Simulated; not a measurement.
# Ca on the Al site in AlN: how the atoms around it move

Ca on the Al site in AlN, a crystal with space group P6₃mc: neutral, in a supercell of 96 atoms whose total spin moment was set to 1 μB. The atoms were relaxed with PBE.

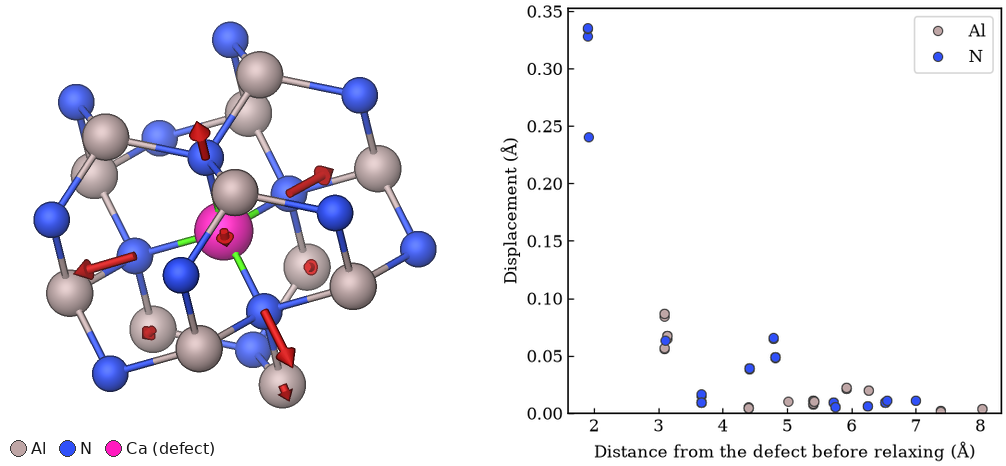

Left: the surroundings of the defect before relaxing, with arrows 4 times as long as the displacements. Right: how far each other atom moves.

The nearest neighbours of the Ca atom are four N. Their distance from it grows from 1.91 to 2.22 Å on average. Ca itself leaves the site's centre by 0.10 Å. The largest displacement of another atom is 0.34 Å; beyond 5.0 Å, half the shortest distance between a defect and its periodic image, no atom moves by more than 0.03 Å.

Cost of the run (relaxation of atoms, PBE, spin-polarised, CaAl47N48, 96 atoms, k-mesh 1×1×1, cutoff 420 eV): 3.1 min of wall time on 4 threads of Arm Neoverse V1, shared host.
